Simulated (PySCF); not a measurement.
```yaml
atoms:
  - { symbol: C, position_ang: [-1.5890, -1.2799, -0.0677] }
  - { symbol: N, position_ang: [-0.8444, -0.0438, -0.0440] }
  - { symbol: C, position_ang: [-1.7050, 1.1133, -0.1052] }
  - { symbol: Si, position_ang: [0.6767, 0.0407, 0.7481] }
  - { symbol: C, position_ang: [2.0496, 0.8734, -0.2224] }
  - { symbol: C, position_ang: [2.1365, -0.6643, -0.1970] }
  - { symbol: H, position_ang: [-2.2478, -1.3810, 0.8043] }
  - { symbol: H, position_ang: [-0.8999, -2.1202, -0.0820] }
  - { symbol: H, position_ang: [-2.2109, -1.3158, -0.9664] }
  - { symbol: H, position_ang: [-2.3239, 1.0631, -1.0054] }
  - { symbol: H, position_ang: [-1.1012, 2.0160, -0.1433] }
  - { symbol: H, position_ang: [-2.3737, 1.1753, 0.7626] }
  - { symbol: H, position_ang: [0.7433, 0.0575, 2.2058] }
  - { symbol: H, position_ang: [2.8412, 1.3918, 0.2979] }
  - { symbol: H, position_ang: [1.8584, 1.3133, -1.1904] }
  - { symbol: H, position_ang: [2.0055, -1.1559, -1.1500] }
  - { symbol: H, position_ang: [2.9774, -1.0713, 0.3451] }
```

Geometry: GFN2-xTB.

These are results of PBE0/pcSseg-1, SCF density, gas phase, non-relativistic in PySCF 2.14.0, not measurements.

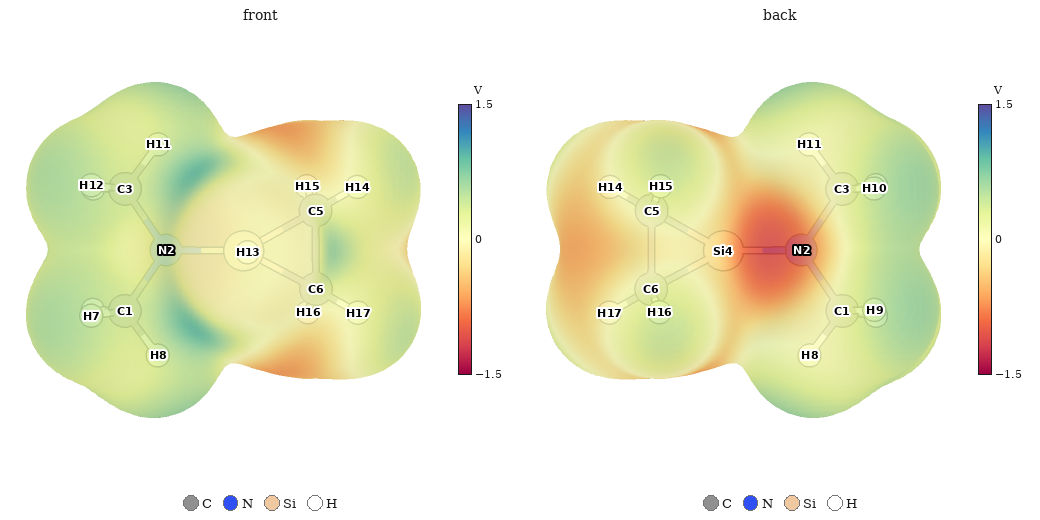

C4H11NSi (SMILES CN(C)[SiH]1CC1). The electrostatic potential painted on the density surface at 0.002 e/bohr³, seen from the front and from behind; red is negative and blue positive.

> Describe the electrostatic potential map.

The most negative region (about −1.0 V) lies over N2, the most positive (about +0.9 V) over Si4. N2 is a likely acceptor of a hydrogen bond.

> What dipole moment does the calculation give?

Its dipole moment is 1.17 D.

The PBE0/pcSseg-1 NMR shielding run behind this (17 atoms in its input) needed 45 s of wall time on one thread of Arm Neoverse N1, with a peak memory of 0.75 GiB. The host was shared, so the time is rough.
